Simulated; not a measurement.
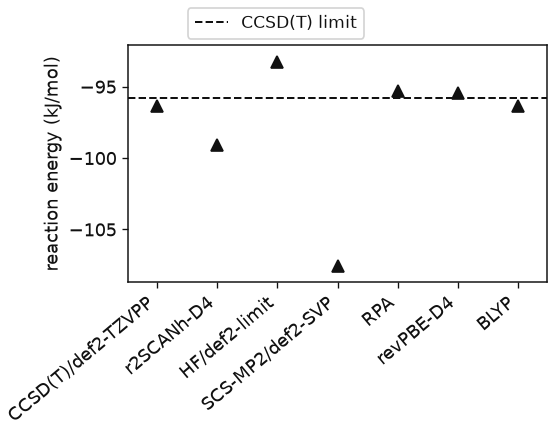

Electronic reaction energy of B₂H₃SCl (SBBCl) + H₂S (S) → BH₂SCl (SBCl) + BH₃S (BS) (SMILES in brackets) at several levels (functionals in def2-TZVPP unless a basis is named), isolated molecules at PBE0-D4 triple-zeta geometries, minima by their frequencies, no zero-point or thermal terms. The line is frozen-core CCSD(T) at the basis limit (MP2 extrapolated from triple and quadruple zeta, plus CCSD(T) less MP2 in a smaller set). RPA holds a correlation term that converges slowly with the basis, so part of the distance to the limit is basis error. No dispersion term is added to BLYP. The distance of CCSD(T)/def2-TZVPP and SCS-MP2/def2-SVP to the limit includes basis error.

Question: What range do the values span, the line included?

Answer: From −107.6 kJ/mol (SCS-MP2/def2-SVP) to −93.2 kJ/mol (HF/def2-limit).

Question: Give the values.

Answer:
```
             level  kJ/mol  less CCSD(T) limit
CCSD(T)/def2-TZVPP   −96.3                −0.5
        r2SCANh-D4   −99.1                −3.3
     HF/def2-limit   −93.2                 2.5
  SCS-MP2/def2-SVP  −107.6               −11.8
               RPA   −95.3                 0.5
         revPBE-D4   −95.5                 0.3
              BLYP   −96.4                −0.6
     CCSD(T) limit   −95.8                 0.0
```

Caveats: one conformer of each flexible molecule.
